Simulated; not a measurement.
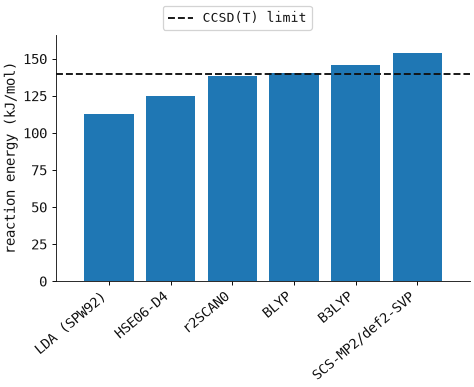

Electronic reaction energy of CH₆AlNSi ([AlH2][N]1C[SiH2]1) + CH₄BCl (BCCl) → CH₅AlBCl ([AlH2][BH]CCl) + CH₅NSi (C1N[SiH2]1) (SMILES in brackets) at several levels (functionals in def2-TZVPP unless a basis is named), isolated molecules at PBE0-D4 triple-zeta geometries, minima by their frequencies, no zero-point or thermal terms. The line is frozen-core CCSD(T) at the basis limit (MP2 extrapolated from triple and quadruple zeta, plus CCSD(T) less MP2 in a smaller set). No dispersion term is added to r2SCAN0, BLYP and B3LYP. The distance of SCS-MP2/def2-SVP to the limit includes basis error.

> Which level comes closest to the line (CCSD(T) limit), and which misses most?

Closest BLYP (140.7 kJ/mol), against 139.8 kJ/mol; farthest LDA (SPW92) (112.7 kJ/mol).

> What do zero-point energy and temperature add?

Zero-point change 6.1 kJ/mol; at 298.15 K and 1 bar the CCSD(T) limit plus thermal terms gives an enthalpy of reaction of 145.5 and a free energy of 145.4 kJ/mol (harmonic PBE0-D4 modes, ideal gas).

Caveats: one conformer of each flexible molecule.
